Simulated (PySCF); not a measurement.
**NMR shielding calculation, with input and output: CH$_{7}$B$_{2}$FSi**

The run: NMR shielding calculation of CH$_{7}$B$_{2}$FSi. Method and program: GIAO PBE0/6-31G NMR shielding, non-relativistic, gas phase (PySCF 2.14.0).

The geometry comes from this level: PBE0-D3(BJ)/def2-SVP. Figures and captions count atoms from 1; the log counts them from 0 in places.

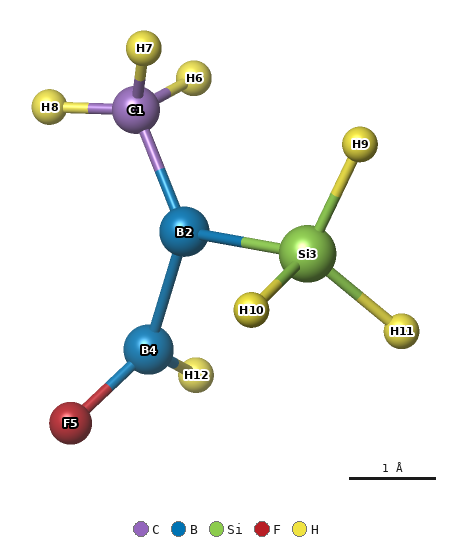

*The structure (ball-and-stick view, seen at a tilt; atoms are numbered from 1 in the order of the input).*

Bond lengths as drawn: B–B 1.68 Å, B–C 1.56 Å, B–F 1.33 Å, B–H 1.22 Å, B–Si 2.03 Å, C–H 1.10 to 1.11 Å and H–Si 1.50 Å.

## Input file
```
{"job": {"kind": "nmr", "xc": "PBE0", "basis": "6-31G", "pop": true}, "charge": 0, "multiplicity": 1}
C     -1.368621    -1.087870     0.162386
B     -0.395540     0.133538     0.092197
Si     1.611417    -0.169691    -0.017677
B     -0.875320     1.743760     0.210701
F     -1.060178     2.514705    -0.857418
H     -1.454007    -1.259678     1.257970
H     -0.982171    -2.028772    -0.256649
H     -2.392337    -0.902334    -0.195730
H      2.020393    -1.584469     0.261463
H      2.020883     0.159981    -1.424474
H      2.390437     0.732024     0.890580
H     -1.026195     2.293018     1.290498
```

The first line tells a small driver script what to run in PySCF; the rest is the geometry in Å.

Hardware: 1 CPU thread, shared host.

Command:
```bash
OMP_NUM_THREADS=1 python <driver script> task.json out
```

## Output
```
coarse grid: 10312 points
cycle   1  E = -480.9055671122  dE =  1.310e-01  |g| = 5.102e-01  |ddm| = 2.866e+00
cycle   2  E = -480.8517609494  dE =  5.381e-02  |g| = 7.738e-01  |ddm| = 1.074e+00
cycle   3  E = -480.9578327652  dE = -1.061e-01  |g| = 6.960e-02  |ddm| = 6.737e-01
cycle   4  E = -480.9588906202  dE = -1.058e-03  |g| = 2.302e-02  |ddm| = 8.711e-02
cycle   5  E = -480.9590274287  dE = -1.368e-04  |g| = 2.997e-03  |ddm| = 2.751e-02
cycle   6  E = -480.9590305507  dE = -3.122e-06  |g| = 7.729e-04  |ddm| = 5.747e-03
final grid: 94760 points
cycle   7  E = -480.9269288660  dE = -9.006e-06  |g| = 4.433e-03  |ddm| = 1.313e-02
cycle   8  E = -480.9269276249  dE =  1.241e-06  |g| = 4.968e-03  |ddm| = 8.846e-03
cycle   9  E = -480.9269343617  dE = -6.737e-06  |g| = 2.290e-04  |ddm| = 4.760e-03
cycle  10  E = -480.9269343760  dE = -1.433e-08  |g| = 6.465e-05  |ddm| = 3.851e-04
cycle  11  E = -480.9269343766  dE = -5.713e-10  |g| = 3.705e-05  |ddm| = 8.988e-05
cycle  12  E = -480.9269343768  dE = -2.676e-10  |g| = 4.285e-06  |ddm| = 3.474e-05
```

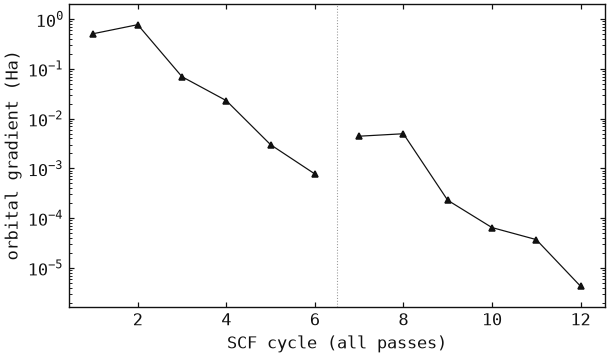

*Convergence of the self-consistent field: orbital gradient against the SCF cycle. The dotted line marks the change from a coarse to the final integration grid.*

The first 6 cycles use a coarse grid, the final grid takes over at cycle 7, and the field converges after 12 cycles in all.

```
converged SCF energy = -480.9269343768

GIAO shielding tensors (ppm)
atom      isotropic    diamagn.    paramagn.     s11        s22        s33       span
  0 C      174.431     248.966     -74.535    144.403    176.476    202.414     58.011
  1 B        1.319     197.604    -196.285    -91.524    -46.233    141.713    233.237
  2 Si     519.313     883.556    -364.242    482.883    534.941    540.116     57.233
  3 B       45.847     193.498    -147.652    -42.120     69.747    109.914    152.035
  4 F      150.143     467.574    -317.431    -95.221      3.904    541.747    636.967
  5 H       31.426      29.195       2.232     27.182     30.056     37.041      9.858
  6 H       29.882      29.767       0.115     26.528     29.461     33.657      7.129
  7 H       29.973      29.523       0.450     26.801     28.165     34.953      8.152
  8 H       29.255      29.706      -0.451     26.595     27.524     33.645      7.050
  9 H       29.020      29.409      -0.389     26.067     27.077     33.915      7.848
 10 H       28.941      29.397      -0.456     26.095     27.219     33.510      7.416
 11 H       24.962      28.674      -3.712     20.921     26.509     27.457      6.537
```

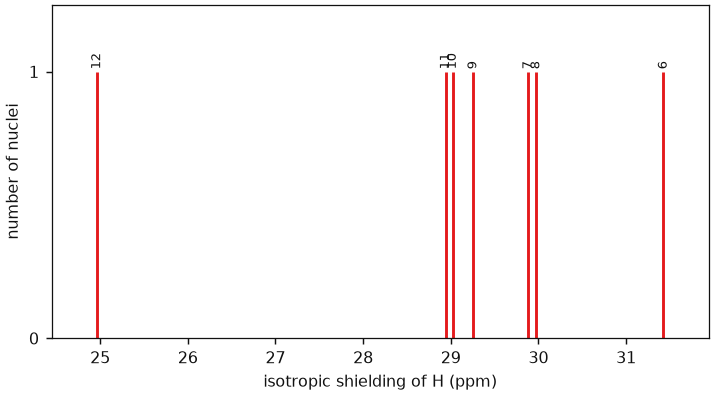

*Isotropic shieldings of the hydrogen nuclei in this fixed geometry, labelled by atom number; shielding grows to the right, so chemical shift grows to the left.*

The least shielded is H12 (25.0 ppm), the most shielded H6 (31.4 ppm).

## Summary

- outcome: converged
- total energy: −480.926934 hartree
- HOMO: −7.40 eV
- LUMO: −1.75 eV
- dipole moment: 1.88 D
- isotropic shielding, C: 174.4 ppm
- isotropic shielding, B: 1.3 to 45.8 ppm
- isotropic shielding, Si: 519.3 ppm
- isotropic shielding, F: 150.1 ppm
- isotropic shielding, H: 25.0 to 31.4 ppm
- wall time: 5.1 s
- peak memory: 0.42 GiB

Hardware used: one thread of Arm Neoverse V1. The machine was shared with other jobs.
